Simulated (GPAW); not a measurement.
# Work function of 1T-SbSI monolayer at several levels, part 2 of 2

How far do functional and basis move the work function of 1T-SbSI monolayer? Where a layer proves gapped, the work function hangs on where the smearing puts the Fermi level, and the band edges take its place.

GPAW 26.7.0; GPAW, PAW setups; layer in a repeated cell with vacuum, relaxation of atoms and in-plane cell (the session's first sound run).

So far, upper work function (eV): step 3 (the slab's potential, PBE, GPAW) 5.30; step 4 (revPBE) 5.19; step 5 (GPAW, PAW setups) 5.67.

### Step 6. OptPBE vdW: xc = "optPBE-vdW"

Level of this step: GPAW, PAW setups; slab in vacuum (GPAW).

The same geometry under optPBE-vdW, to see how far the functional moves the levels against the vacuum (the van der Waals functionals take revPBE setups).

File run.py:

```python
import json
import numpy as np
from ase import Atoms
from gpaw import GPAW, PW

slab = Atoms(
    ['I', 'Sb', 'S'],
    positions=[
        [2.04192, 1.17891, 7.00000],
        [0.00000, -0.00000, 9.13938],
        [0.00000, 2.35781, 10.44610]],
    cell=[[4.08384, 0.0, 0.0], [-2.04192, 3.53672, 0.0], [0.0, 0.0, 17.4461]],
    pbc=[True, True, False])

slab.calc = GPAW(mode=PW(400), xc='optPBE-vdW', kpts={'size': (9, 9, 1), 'gamma': True},
                 occupations={'name': 'fermi-dirac', 'width': 0.05}, nbands='160%',
                 convergence={'density': 1e-05}, maxiter=200,
                 poissonsolver={'dipolelayer': 'xy'},
                 symmetry={'tolerance': 1e-3}, txt='slab.txt')
result = {}
energy = slab.get_potential_energy()
fermi = slab.calc.get_fermi_level()
v = slab.calc.get_electrostatic_potential().mean((0, 1)) - fermi
n = slab.calc.get_pseudo_density().mean((0, 1))
L = slab.cell[2, 2]
z = np.arange(len(v)) * L / len(v)
low, high = slab.positions[:, 2].min(), slab.positions[:, 2].max()
below, above = np.interp([low - 4.8, high + 4.8], z, v)
slopes = [np.interp(x, z, np.gradient(v, z)) for x in (low - 4.8, high + 4.8)]
eps = np.array([[slab.calc.get_eigenvalues(k, s) for k in range(len(slab.calc.get_ibz_k_points()))]
                for s in range(slab.calc.get_number_of_spins())]) - fermi
top, bottom = eps[eps < 0].max(), eps[eps > 0].min()
dipole = slab.get_dipole_moment()[2]
print(f'energy {energy:.4f} eV, Fermi level {fermi:.4f} eV, dipole {dipole:.5f} e A')
print(f'potential 4.8 A off the faces, from the Fermi level: lower {below:.4f} eV, upper {above:.4f} eV')
print(f'slope of the potential there: lower {slopes[0]:.5f}, upper {slopes[1]:.5f} eV/A')
print(f'nearest levels on the mesh: {top:.4f} and {bottom:.4f} eV')
print('magnetic moment', round(slab.get_magnetic_moment(), 3))
result.update(energy=energy, fermi=fermi, dipole=dipole, below=below, above=above, slopes=slopes, edges=[top, bottom],
              z=z.tolist(), v=v.tolist(), n=n.tolist(), positions=slab.positions.tolist(),
              forces=slab.get_forces(apply_constraint=False).tolist(), moments=slab.get_magnetic_moments().tolist())
json.dump(result, open('result.json', 'w'))
```

On the command line:

```console
$ OMP_NUM_THREADS=1 OPENBLAS_NUM_THREADS=1 python run.py
```

What it wrote:

```text
energy -46.4501 eV, Fermi level -1.5292 eV, dipole -0.03282 e A
potential 4.8 A off the faces, from the Fermi level: lower 5.0887 eV, upper 5.4995 eV
slope of the potential there: lower -0.00019, upper 0.00010 eV/A
nearest levels on the mesh: -0.8533 and 0.7603 eV
magnetic moment 0.0
```

Elapsed: 54 s, on 1 thread of Arm Neoverse N1, shared host; peak memory 0.37 GiB.

This step gave:

```yaml
dipole_along_the_normal: -0.03282 e·Å
levels_nearest_the_fermi_level_on_the_mesh: -0.8533, 0.7603 eV from the Fermi level
upper_work_function: 5.500 eV
lower_work_function: 5.089 eV
upper_ionisation_energy: 6.353 eV
```

The highest filled level lies 0.853 eV under the Fermi level, so the ionisation energy from the upper face is 5.500 + 0.853 = 6.353 eV, against 6.130 eV in the base run.

### Step 7. Self-consistent run: xc = "RPBE"

The same geometry under RPBE, to see how far the functional moves the levels against the vacuum.

run.py, as its differences from that of step 6:

```diff
@@ -14,3 +14,3 @@
 
-slab.calc = GPAW(mode=PW(400), xc='optPBE-vdW', kpts={'size': (9, 9, 1), 'gamma': True},
+slab.calc = GPAW(mode=PW(400), xc='RPBE', kpts={'size': (9, 9, 1), 'gamma': True},
                  occupations={'name': 'fermi-dirac', 'width': 0.05}, nbands='160%',
```

What it wrote:

```text
energy -9.8115 eV, Fermi level -1.2738 eV, dipole -0.03304 e A
potential 4.8 A off the faces, from the Fermi level: lower 4.7727 eV, upper 5.1863 eV
slope of the potential there: lower -0.00016, upper 0.00009 eV/A
nearest levels on the mesh: -0.8581 and 0.7658 eV
magnetic moment 0.0
```

The job ended after 37 s (1 thread; peak memory 0.21 GiB).

This step gave:

| Item | Value |
| --- | --- |
| dipole along the normal | -0.03304 e·Å |
| levels nearest the Fermi level on the mesh | -0.8581, 0.7658 eV from the Fermi level |
| upper work function | 5.186 eV |
| lower work function | 4.773 eV |
| upper ionisation energy | 6.044 eV |

Electrostatic potential energy of an electron (without an applied field's), less the Fermi level, planar mean against z:

```
z (Å)  electrostatic potential energy of an electron (without an applied field's), less the Fermi level, planar mean (eV)
    0                                                                                                                4.98
    1                                                                                                                4.77
    2                                                                                                                4.77
    3                                                                                                                4.77
    4                                                                                                                4.77
    5                                                                                                                4.63
    6                                                                                                                2.03
    7                                                                                                               -15.1
    8                                                                                                              -0.653
    9                                                                                                               -13.6
   10                                                                                                               -6.96
   11                                                                                                              -0.518
   12                                                                                                                4.90
   13                                                                                                                5.17
   14                                                                                                                5.19
   15                                                                                                                5.19
   16                                                                                                                5.19
   17                                                                                                                5.19
```

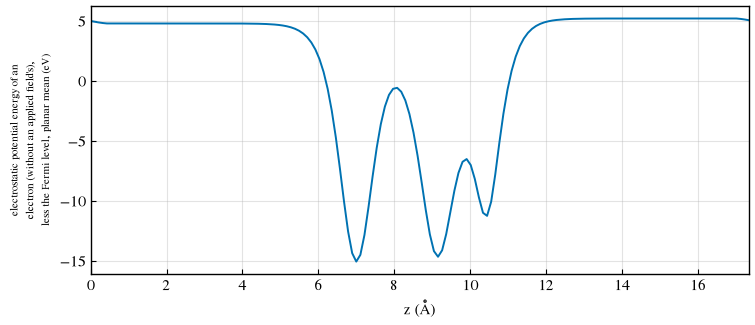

Electrostatic potential energy of an electron (without an applied field's), less the Fermi level, planar mean, plotted against z.

The highest filled level lies 0.858 eV under the Fermi level, so the ionisation energy from the upper face is 5.186 + 0.858 = 6.044 eV, against 6.130 eV in the base run.

### Step 8. Self-consistent run: xc = "LDA"

The same geometry under LDA, to see how far the functional moves the levels against the vacuum.

run.py, as its differences from that of step 7:

```diff
@@ -14,3 +14,3 @@
 
-slab.calc = GPAW(mode=PW(400), xc='RPBE', kpts={'size': (9, 9, 1), 'gamma': True},
+slab.calc = GPAW(mode=PW(400), xc='LDA', kpts={'size': (9, 9, 1), 'gamma': True},
                  occupations={'name': 'fermi-dirac', 'width': 0.05}, nbands='160%',
```

What it wrote:

```text
energy -12.2325 eV, Fermi level -1.6950 eV, dipole -0.03057 e A
potential 4.8 A off the faces, from the Fermi level: lower 5.1876 eV, upper 5.5703 eV
slope of the potential there: lower -0.00013, upper 0.00007 eV/A
nearest levels on the mesh: -0.7863 and 0.6907 eV
magnetic moment 0.0
```

Run time: 35 s. Hardware: 1 thread; peak memory 0.2 GiB.

This step gave:

- dipole along the normal: -0.03057 e·Å
- levels nearest the Fermi level on the mesh: -0.7863, 0.6907 eV from the Fermi level
- upper work function: 5.570 eV
- lower work function: 5.188 eV
- upper ionisation energy: 6.357 eV

The highest filled level lies 0.786 eV under the Fermi level, so the ionisation energy from the upper face is 5.570 + 0.786 = 6.357 eV, against 6.130 eV in the base run.

### Step 9. Real-space grid: mode = "fd"

A real-space grid is a second complete basis, so it checks the plane-wave result.

run.py, as its differences from that of step 8:

```diff
@@ -3,3 +3,3 @@
 from ase import Atoms
-from gpaw import GPAW, PW
+from gpaw import GPAW
 
@@ -14,3 +14,3 @@
 
-slab.calc = GPAW(mode=PW(400), xc='LDA', kpts={'size': (9, 9, 1), 'gamma': True},
+slab.calc = GPAW(mode='fd', h=0.18, xc='PBE', kpts={'size': (9, 9, 1), 'gamma': True},
                  occupations={'name': 'fermi-dirac', 'width': 0.05}, nbands='160%',
```

What it wrote:

```text
energy -10.7858 eV, Fermi level -5.0914 eV, dipole -0.03272 e A
potential 4.8 A off the faces, from the Fermi level: lower 4.8869 eV, upper 5.2957 eV
slope of the potential there: lower -0.00009, upper 0.00005 eV/A
nearest levels on the mesh: -0.8321 and 0.7381 eV
magnetic moment 0.0
```

It took 2.2 min on 1 thread; peak memory 0.47 GiB.

This step gave:

```
dipole along the normal                    : -0.03272 e·Å
levels nearest the Fermi level on the mesh : -0.8321, 0.7381 eV from the Fermi level
upper work function                        : 5.296 eV
lower work function                        : 4.887 eV
upper ionisation energy                    : 6.128 eV
```

Table of electrostatic potential energy of an electron (without an applied field's), less the Fermi level, planar mean by z:

```
z (Å)  electrostatic potential energy of an electron (without an applied field's), less the Fermi level, planar mean (eV)
    0                                                                                                                5.09
    1                                                                                                                4.89
    2                                                                                                                4.89
    3                                                                                                                4.89
    4                                                                                                                4.88
    5                                                                                                                4.75
    6                                                                                                                2.16
    7                                                                                                               -15.0
    8                                                                                                              -0.488
    9                                                                                                               -13.5
   10                                                                                                               -6.79
   11                                                                                                              -0.385
   12                                                                                                                5.02
   13                                                                                                                5.28
   14                                                                                                                5.30
   15                                                                                                                5.30
   16                                                                                                                5.30
   17                                                                                                                5.30
```

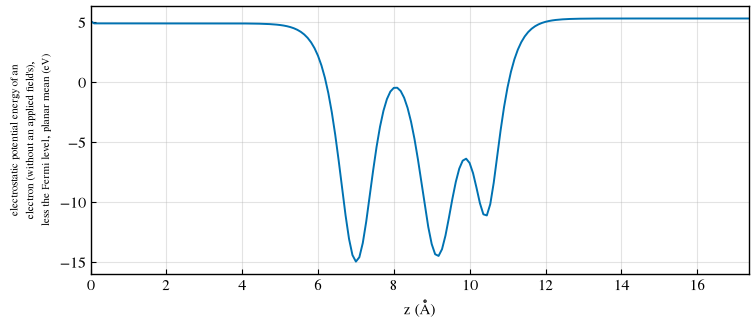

Electrostatic potential energy of an electron (without an applied field's), less the Fermi level, planar mean, plotted against z.

The highest filled level lies 0.832 eV under the Fermi level, so the ionisation energy from the upper face is 5.296 + 0.832 = 6.128 eV, against 6.130 eV in the base run.

### Step 10. Atomic orbitals: mode = "lcao"

Atom-centred orbitals end a few angstrom from the surface, which tests how much the density's tail matters.

run.py, as its differences from that of step 9:

```diff
@@ -14,4 +14,4 @@
 
-slab.calc = GPAW(mode='fd', h=0.18, xc='PBE', kpts={'size': (9, 9, 1), 'gamma': True},
-                 occupations={'name': 'fermi-dirac', 'width': 0.05}, nbands='160%',
+slab.calc = GPAW(mode='lcao', basis='dzp', h=0.18, xc='PBE', kpts={'size': (9, 9, 1), 'gamma': True},
+                 occupations={'name': 'fermi-dirac', 'width': 0.05}, nbands='120%',
                  convergence={'density': 1e-05}, maxiter=200,
```

What it wrote:

```text
energy -9.7238 eV, Fermi level -4.9204 eV, dipole -0.03957 e A
potential 4.8 A off the faces, from the Fermi level: lower 4.6731 eV, upper 5.1677 eV
slope of the potential there: lower 0.00000, upper 0.00000 eV/A
nearest levels on the mesh: -0.8409 and 0.7599 eV
magnetic moment 0.0
```

Elapsed: 33 s, on 1 thread; peak memory 0.27 GiB.

Numbers from this step:

| Item | Value |
| --- | --- |
| dipole along the normal | -0.03957 e·Å |
| levels nearest the Fermi level on the mesh | -0.8409, 0.7599 eV from the Fermi level |
| upper work function | 5.168 eV |
| lower work function | 4.673 eV |
| upper ionisation energy | 6.009 eV |

The electrostatic potential energy of an electron (without an applied field's), less the Fermi level, planar mean by z:

```
z (Å)  electrostatic potential energy of an electron (without an applied field's), less the Fermi level, planar mean (eV)
    0                                                                                                                4.92
    2                                                                                                                4.67
    4                                                                                                                4.67
    6                                                                                                                2.15
    8                                                                                                              -0.750
   10                                                                                                               -7.00
   12                                                                                                                4.99
   14                                                                                                                5.17
   16                                                                                                                5.17
```

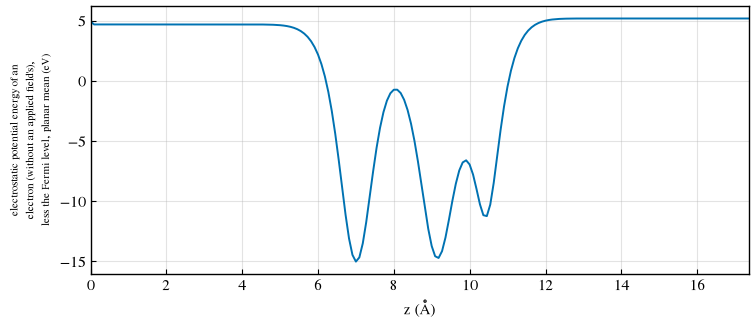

Electrostatic potential energy of an electron (without an applied field's), less the Fermi level, planar mean, plotted against z.

The highest filled level lies 0.841 eV under the Fermi level, so the ionisation energy from the upper face is 5.168 + 0.841 = 6.009 eV, against 6.130 eV in the base run.

### Step 11. The ladder

Times are for 1 thread of Arm Neoverse N1, shared host. The runs compared:

```
no.         run  upper ionisation energy (eV)     time  memory (GiB)
  1          pw                         6.130     39 s           0.2
  2      revPBE                         6.040     37 s          0.21
  3     vdW DF2                         6.530     56 s          0.37
  4  optPBE vdW                         6.353     54 s          0.37
  5        RPBE                         6.044     37 s          0.21
  6         LDA                         6.357     35 s           0.2
  7          fd                         6.128  2.2 min          0.47
  8        lcao                         6.009     33 s          0.27
```

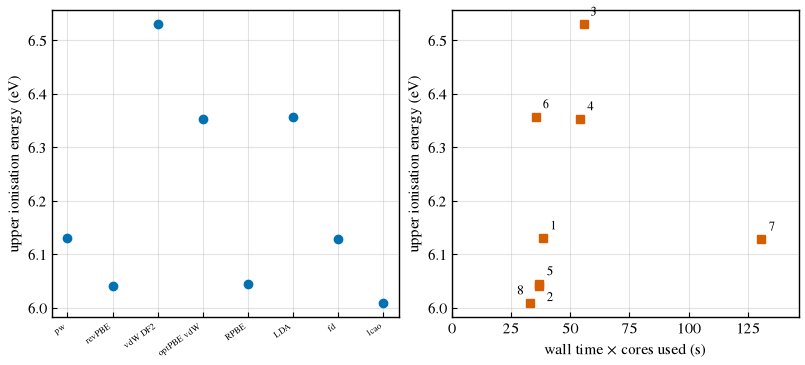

The series as plots; the last panel sets the first result against cost, with the runs numbered as in the table.

### Step 12. Side by side

Results and costs are gathered.

This step: comparison of work functions, dipole and cost (GPAW 26.7.0).

Ladder, by row:

```
      step  code  work function, upper (eV)  work function, lower (eV)  dipole (e Å)  wall time (s)  peak memory (GiB)  threads
        pw  GPAW                      5.297                      4.887      -0.03275           38.6                0.2        1
    revPBE  GPAW                      5.187                      4.777      -0.03273          36.98               0.21        1
   vdW-DF2  GPAW                      5.674                      5.253      -0.03359          55.74               0.37        1
optPBE-vdW  GPAW                        5.5                      5.089      -0.03282          54.25               0.37        1
      RPBE  GPAW                      5.186                      4.773      -0.03304          37.04               0.21        1
       LDA  GPAW                       5.57                      5.188      -0.03057          35.39                0.2        1
        fd  GPAW                      5.296                      4.887      -0.03272          130.8               0.47        1
      lcao  GPAW                      5.168                      4.673      -0.03957          33.03               0.27        1
```

### Step 13. Outcome

```
work function, upper and lower face (Fermi level placed in the gap by the smearing) : 5.297 and 4.887 eV
ionisation energy from the upper face (highest filled level on the mesh)            : 6.13 eV
electron affinity from the upper face (lowest empty Kohn-Sham level on the mesh)    : 4.56 eV
dipole along the normal                                                             : -0.0328 e Å
```

With plane waves and PBE the ionisation energy from the upper face is 6.13 eV and the Kohn-Sham electron affinity 4.56 eV. The two faces differ by 0.41 eV, the step that the slab's dipole makes (e p/(ε0 A) gives 0.41 eV), so the dipole layer is needed. The levels nearest the Fermi level on the mesh lie 1.57 eV apart, so the slab is gapped there: the smearing puts the Fermi level inside the gap, and from either face the ionisation energy is the work function plus 0.83 eV. Both are Kohn-Sham levels on the mesh, and semilocal gaps are too small, so the affinity tends to come out too large and the ionisation energy too small. Work functions of a gapped slab move with the place of the Fermi level in the gap; over the runs without a planted fault the highest filled level on the mesh lies 6.01 (lcao) to 6.53 eV (vdW-DF2) under the upper vacuum level. With elements this heavy, spin-orbit coupling can move band edges by tenths of an eV. The relaxation of atoms and cell ran in a fully periodic cell without the dipole layer, so the atoms of this polar layer felt a small spurious field. The layer's cell and atoms come from the relaxation; spin-orbit coupling and temperature are left out.

[Logs are printed without paths, hosts, clocks, repeated set-up lines and the standing remarks that a program may print on its own settings, such as how far it seeks lower states.]

[Hosts, paths, dates, database ids (printed as entryN), source tags and the programs' standing remarks are cut or masked in the printed files.]
